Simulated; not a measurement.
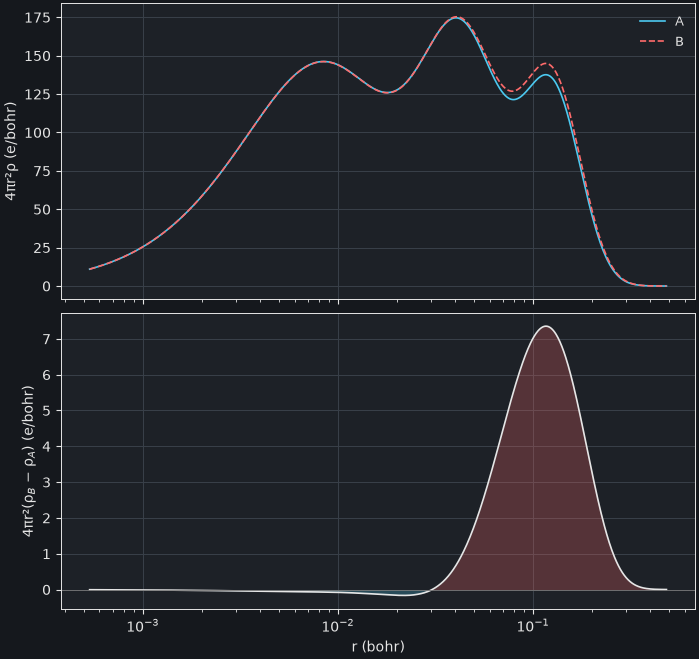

Two charge states of plutonium were computed: Pu⁶⁷⁺ in [Ar] 3d9 (3d3/2: 4, 3d5/2: 5); Pu⁶⁸⁺ in [Ar] 3d8 (3d3/2: 4, 3d5/2: 4). Computed with the in-house radial solver: Dirac Kohn-Sham, BLYP, spin-unpolarised, spherical densities, finite nucleus.

The plot shows both radial densities and the radial density of run B less that of run A; on the logarithmic r axis, areas aren't charges.

Q: Which run is A and which is B? Where does the charge move?

Answer: A is Pu⁶⁸⁺ in [Ar] 3d8 (3d3/2: 4, 3d5/2: 4); B is Pu⁶⁷⁺ in [Ar] 3d9 (3d3/2: 4, 3d5/2: 5). B holds 1.0 electrons more than A where the difference is positive (most at r = 0.12 bohr) and hardly less anywhere, a net change of +1. The energy of B less that of A is −8004 eV.

Two timed runs behind this took 0.09 s of wall time each, on one thread (processor not recorded).
